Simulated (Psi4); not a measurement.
**C4H6 (1,3-butadiene) at HF/3-21G**

Aim: the vertical ionisation energy of C4H6 (1,3-butadiene) at HF/3-21G, from 2 runs. 

The results are computed with Psi4 1.11.

## Step 1: The system as given

The species is C4H6 (10 atoms), typed as a singlet with charge 0. As SMILES, `C=CC=C`. The coordinates come from a PBE0-D4/def2-TZVP relaxation.

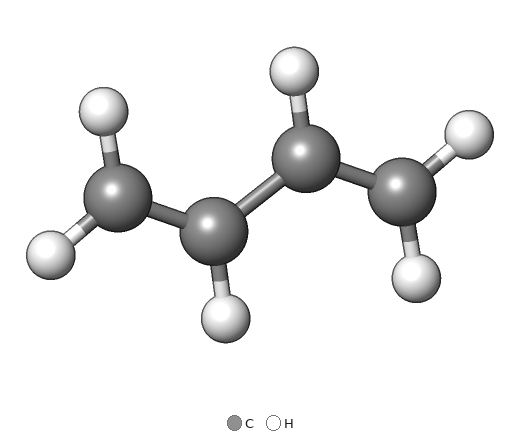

Viewed from a chosen angle; carbon grey, hydrogen white.

## Step 2: Energy and forces at HF/3-21G

The input, input.in:

```
memory 1600 MB

molecule {
  0 1
  C     -2.34080375     1.54428419    -2.02465257
  C     -1.04388471     0.85680182     0.02022007
  C      1.07544314    -0.87588806    -0.01927521
  C      2.37217320    -1.56374837     2.02578641
  H     -1.86081331     0.81844038    -3.88187541
  H     -3.91551253     2.84668343    -1.91126900
  H     -1.56998446     1.61609378     1.85722284
  H      1.60173186    -1.63499104    -1.85627797
  H      1.89161585    -0.83828251     3.88319821
  H      3.94688198    -2.86595864     1.91240284
  units bohr
  symmetry c1
  no_reorient
  no_com
}

set puream true
set e_convergence 1e-09
set d_convergence 1e-08
set scf_type pk

energy_value, wavefunction = gradient('scf/3-21G', return_wfn=True)
oeprop(wavefunction, 'MAYER_INDICES', 'QUADRUPOLE', 'MULLIKEN_CHARGES', title='SCF')
print_variables()
```

Started as:

```bash
psi4 -n 1 input.in input.out
```

input.out:

```text
Psi4 1.11 release

gradient() will perform analytic gradient computation.

   => Loading Basis Set <=

    Name: 3-21G
    Role: ORBITAL
    Keyword: BASIS

         ---------------------------------------------------------
                                   SCF
                              RHF Reference
                        1 Threads,   1525 MiB Core
         ---------------------------------------------------------

  ==> Geometry <==

    Molecular point group: c1
    Full point group: C1

    Geometry (in Bohr), charge = 0, multiplicity = 1:

       Center              X                  Y                   Z               Mass
    ------------   -----------------  -----------------  -----------------  -----------------
         C           -2.340803750000     1.544284190000    -2.024652570000    12.000000000000
         C           -1.043884710000     0.856801820000     0.020220070000    12.000000000000
         C            1.075443140000    -0.875888060000    -0.019275210000    12.000000000000
[... 6 lines of this table left out ...]
         H            3.946881980000    -2.865958640000     1.912402840000     1.007825032230

  Running in c1 symmetry.

  Rotational constants: A =      1.41633  B =      0.14926  C =      0.13503 [cm^-1]
  Rotational constants: A =  42460.52200  B =   4474.65867  C =   4048.06366 [MHz]
  Nuclear repulsion =  104.141005071565658

  Charge       = 0
  Multiplicity = 1
  Electrons    = 30
  Nalpha       = 15
  Nbeta        = 15

  ==> Algorithm <==

  SCF Algorithm Type is PK.
  DIIS enabled.
  MOM disabled.
  Fractional occupation disabled.
  Guess Type is SAD.
  Energy threshold   = 1.00e-09
  Density threshold  = 1.00e-08
  Integral threshold = 1.00e-12

  ==> Primary Basis <==

  Basis Set: 3-21G
    Blend: 3-21G
    Number of shells: 32
    Number of basis functions: 48
    Number of Cartesian functions: 48
    Spherical Harmonics?: true
    Max angular momentum: 1

[... 44 lines left out ...]
                        Total Energy        Delta E     RMS |[F,P]|
[... 2 lines left out ...]
   @RHF iter   1:  -154.00684024699507   -8.73623e-01   5.75564e-03 ADIIS/DIIS
[... 1 line left out ...]
   @RHF iter   3:  -154.05806920946839   -3.89687e-03   3.78863e-04 ADIIS/DIIS
[... 1 line left out ...]
   @RHF iter   5:  -154.05838978476180   -1.60573e-05   2.20197e-05 DIIS
[... 1 line left out ...]
   @RHF iter   7:  -154.05839144089614   -6.27931e-08   7.79283e-07 DIIS
[... 1 line left out ...]
   @RHF iter   9:  -154.05839144309562   -1.21133e-10   2.74961e-08 DIIS
[... 1 line left out ...]
  Energy and wave function converged.
[... 28 lines left out ...]
  @RHF Final Energy:  -154.05839144309817
[... 4 lines left out ...]
    One-Electron Energy =                -412.3835408219084684
[... 1 line left out ...]
    Total Energy =                       -154.0583914430981736
[... 15 lines left out ...]
 Dipole Y            :          0.2892804           -0.2893171           -0.0000367
[... 69 lines left out ...]
 Dipole X            :         -0.4715134            0.4714867           -0.0000268
[... 1 line left out ...]
 Dipole Z            :         -0.0158976            0.0158737           -0.0000239
[... 32 lines left out ...]
                 6                   7                   8                   9                  10

    1     0.94230412597340    -0.01630845762784     0.00127063688908     0.00010306795781     0.00058718500237
    2    -0.01902540237948     0.93884146477504    -0.01675281434873     0.00228201589486     0.00361962284028
    3     0.00362097346146    -0.01675237985690     0.93883975856007    -0.02294154054422    -0.01902068220260
[... 6 lines of this table left out ...]
   10     0.00011687470702     0.00009233374803     0.00145506913396    -0.00478881888291     0.00000000000000

  Atomic Valences:

 #  #
 Irrep: 1
      1:    3.763299731582081
      2:    3.707284087060369
      3:    3.707301810790050
      4:    3.763311922341396
      5:    0.927939942291097
      6:    0.924393929601068
      7:    0.921305593734274
      8:    0.921304723561807
      9:    0.927952783426787
     10:    0.924384037823502

  Variable Map:
  ----------------------------------------------------------------------------
  "CURRENT ENERGY"           =>    -154.058391443098
  "CURRENT REFERENCE ENERGY" =>    -154.058391443098
  "DD SOLVATION ENERGY"      =>       0.000000000000
  "HF KINETIC ENERGY"        =>     153.610487810780
  "HF POTENTIAL ENERGY"      =>    -307.668879253878
  "HF TOTAL ENERGY"          =>    -154.058391443098
  "HF VIRIAL RATIO"          =>       2.002915840179
  "NUCLEAR REPULSION ENERGY" =>     104.141005071566
  "ONE-ELECTRON ENERGY"      =>    -412.383540821908
  "PCM POLARIZATION ENERGY"  =>       0.000000000000
  "PE ENERGY"                =>       0.000000000000
  "SCF ITERATION ENERGY"     =>    -154.058391443098
  "SCF ITERATIONS"           =>      10.000000000000
  "SCF TOTAL ENERGY"         =>    -154.058391443098
  "TWO-ELECTRON ENERGY"      =>     154.184144307245

  Array Variable Map:
  ----------------------------------------------------------------------------
  "CURRENT DIPOLE"           =>      -0.000026767684 ... -0.000023894519 1 by 3
  "CURRENT GRADIENT"         =>      -0.003836577839 ... -0.001097947779 10 by 3
  "HF TOTAL GRADIENT"        =>      -0.003836577839 ... -0.001097947779 10 by 3
  "SCF DIPOLE"               =>      -0.000026767684 ... -0.000023894519 1 by 3
  "SCF QUADRUPOLE"           =>     -18.976058765157 ... -16.969325342058 1 by 6
  "SCF TOTAL ENERGIES"       =>    -153.133217722417 ... -154.058391443098 1 by 11
  "SCF TOTAL GRADIENT"       =>      -0.003836577839 ... -0.001097947779 10 by 3

    Psi4 run time: 0:00:01.61
```

It took 2.6 s on 1 thread of Intel Xeon Platinum 8488C (Sapphire Rapids), shared host; peak memory 0.19 GiB.

## Step 3: The doublet cation at the same level

The input, input.json:

```json
{
  "schema_name": "qcschema_input",
  "schema_version": 1,
  "molecule": {
    "schema_name": "qcschema_molecule",
    "schema_version": 2,
    "symbols": ["C", "C", "C", "C", "H", "H", "H", "H", "H", "H"],
    "geometry": [-2.34080375, 1.54428419, -2.02465257, -1.04388471, 0.85680182, 0.02022007, 1.07544314, -0.87588806, -0.01927521, 2.3721732, -1.56374837, 2.02578641, -1.86081331, 0.81844038, -3.88187541, -3.91551253, 2.84668343, -1.911269, -1.56998446, 1.61609378, 1.85722284, 1.60173186, -1.63499104, -1.85627797, 1.89161585, -0.83828251, 3.88319821, 3.94688198, -2.86595864, 1.91240284],
    "molecular_charge": 1,
    "molecular_multiplicity": 2,
    "fix_symmetry": "c1",
    "fix_com": true,
    "fix_orientation": true
  },
  "driver": "gradient",
  "model": {
    "method": "hf",
    "basis": "3-21G"
  },
  "keywords": {
    "reference": "uhf",
    "puream": true,
    "e_convergence": 1e-09,
    "d_convergence": 1e-08,
    "scf_type": "pk",
    "maxiter": 200
  }
}
```

Started as:

```bash
psi4 --qcschema input.json -n 1 --memory 1600MB
```

stdout:

```text
Psi4 1.11 release

gradient() will perform analytic gradient computation.

   => Loading Basis Set <=

    Name: 3-21G
    Role: ORBITAL
    Keyword: BASIS

         ---------------------------------------------------------
                                   SCF
                              UHF Reference
                        1 Threads,   1525 MiB Core
         ---------------------------------------------------------

  ==> Geometry <==

    Molecular point group: c1
    Full point group: C1

    Geometry (in Bohr), charge = 1, multiplicity = 2:

       Center              X                  Y                   Z               Mass
    ------------   -----------------  -----------------  -----------------  -----------------
         C           -2.340803750000     1.544284190000    -2.024652570000    12.000000000000
         C           -1.043884710000     0.856801820000     0.020220070000    12.000000000000
         C            1.075443140000    -0.875888060000    -0.019275210000    12.000000000000
[... 6 lines of this table left out ...]
         H            3.946881980000    -2.865958640000     1.912402840000     1.007825032230

  Running in c1 symmetry.

  Rotational constants: A =      1.41633  B =      0.14926  C =      0.13503 [cm^-1]
  Rotational constants: A =  42460.52200  B =   4474.65867  C =   4048.06366 [MHz]
  Nuclear repulsion =  104.141005071565658

  Charge       = 1
  Multiplicity = 2
  Electrons    = 29
  Nalpha       = 15
  Nbeta        = 14

  ==> Algorithm <==

  SCF Algorithm Type is PK.
  DIIS enabled.
  MOM disabled.
  Fractional occupation disabled.
  Guess Type is SAD.
  Energy threshold   = 1.00e-09
  Density threshold  = 1.00e-08
  Integral threshold = 1.00e-12

  ==> Primary Basis <==

  Basis Set: 3-21G
    Blend: 3-21G
    Number of shells: 32
    Number of basis functions: 48
    Number of Cartesian functions: 48
    Spherical Harmonics?: true
    Max angular momentum: 1

[... 44 lines left out ...]
                        Total Energy        Delta E     RMS |[F,P]|
[... 2 lines left out ...]
   @UHF iter   1:  -153.73377244826625   -6.00555e-01   4.26858e-03 ADIIS/DIIS
[... 1 line left out ...]
   @UHF iter   3:  -153.77481785304261   -4.50329e-03   4.24369e-04 ADIIS/DIIS
[... 1 line left out ...]
   @UHF iter   5:  -153.77702575384188   -5.98767e-04   1.26302e-04 ADIIS/DIIS
[... 1 line left out ...]
   @UHF iter   7:  -153.77719596278024   -7.73894e-06   1.17256e-05 DIIS
[... 1 line left out ...]
   @UHF iter   9:  -153.77719659045840   -8.33692e-08   1.90766e-06 DIIS
[... 1 line left out ...]
   @UHF iter  11:  -153.77719660904671   -5.72356e-10   7.60626e-08 DIIS
[... 1 line left out ...]
   @UHF iter  13:  -153.77719660907883   -1.62004e-12   8.83504e-09 DIIS
[... 4 lines left out ...]
   @Spin Contamination Metric:   1.207234795E-01
[... 1 line left out ...]
   @S^2 Observed:                8.707234795E-01
[... 1 line left out ...]
   @S   Observed:                5.000000000E-01
[... 44 lines left out ...]
  @UHF Final Energy:  -153.77719660907883
[... 4 lines left out ...]
    One-Electron Energy =                -404.7299376318549093
[... 1 line left out ...]
    Total Energy =                       -153.7771966090788283
[... 22 lines left out ...]
 L = 1.  Multiply by 2.5417464519 to convert [e a0] to [Debye]
 Dipole X            :         -0.4556460            0.4714867            0.0158406
 Dipole Y            :          0.2795030           -0.2893171           -0.0098141
 Dipole Z            :         -0.0152921            0.0158737            0.0005816
 Magnitude           :                                                    0.0186435

 ------------------------------------------------------------------------------------

	total time  =          1 seconds =       0.02 minutes

         ------------------------------------------------------------
                                   SCF GRAD
         ------------------------------------------------------------

  ==> Geometry <==

    Molecular point group: c1
    Full point group: C1

    Geometry (in Bohr), charge = 1, multiplicity = 2:

       Center              X                  Y                   Z               Mass
    ------------   -----------------  -----------------  -----------------  -----------------
         C           -2.340803750000     1.544284190000    -2.024652570000    12.000000000000
         C           -1.043884710000     0.856801820000     0.020220070000    12.000000000000
         C            1.075443140000    -0.875888060000    -0.019275210000    12.000000000000
[... 6 lines of this table left out ...]
         H            3.946881980000    -2.865958640000     1.912402840000     1.007825032230

  Nuclear repulsion =  104.141005071565658

  ==> Basis Set <==

  Basis Set: 3-21G
    Blend: 3-21G
    Number of shells: 32
    Number of basis functions: 48
    Number of Cartesian functions: 48
    Spherical Harmonics?: true
    Max angular momentum: 1

  ==> DirectJKGrad: Integral-Direct SCF Gradients <==

    Gradient:                    1
    J tasked:                  Yes
    K tasked:                  Yes
    wK tasked:                  No
    Integrals threads:           1
    Schwarz Cutoff:          1E-12

  -Total Gradient:
     Atom            X                  Y                   Z
    ------   -----------------  -----------------  -----------------
       1        0.026380906959    -0.011870643329     0.053195022345
       2       -0.055523501776     0.033450979726    -0.065246074482
       3        0.055475229561    -0.033433577280     0.065167352282
[... 6 lines of this table left out ...]
      10        0.006284366639    -0.005161182674    -0.000304882174

	total time  =          0 seconds =       0.00 minutes

    Psi4 run time: 0:00:01.67
```

It took 2.6 s on 1 thread of Intel Xeon Platinum 8488C (Sapphire Rapids), shared host; peak memory 0.19 GiB.

## Step 4: What came out

At HF/3-21G:

```
                                          quantity          value
                        singlet C4H6: total energy  -154.05839 Eh
                       singlet C4H6: dipole moment         0.00 D
                         singlet C4H6: HOMO energy       -8.74 eV
                         singlet C4H6: LUMO energy        3.46 eV
                       singlet C4H6: HOMO–LUMO gap       12.19 eV
            singlet C4H6: largest force on an atom     1.176 eV/Å
                      doublet cation: total energy  -153.77720 Eh
doublet cation: HOMO energy (highest over α and β)      -16.79 eV
 doublet cation: LUMO energy (lowest over α and β)       -6.71 eV
                              doublet cation: ⟨S²⟩          0.871
          doublet cation: largest force on an atom     4.729 eV/Å
vertical ionisation energy (to the doublet cation)       7.652 eV
```

What this shows: Removing an electron at fixed nuclei costs 7.65 eV (738 kJ/mol). The largest force (singlet C4H6) is 1.18 eV/Å: the shape isn't a stationary point for this species at this level. −ε(HOMO) before ionisation, 8.74 eV, is 1.08 eV above this ionisation energy. Mulliken charges (singlet C4H6) run from -0.41 on C1 to +0.23 on H7. ⟨S²⟩ (doublet cation) is 0.87 where a pure doublet has 0.75: the reference is spin-contaminated.
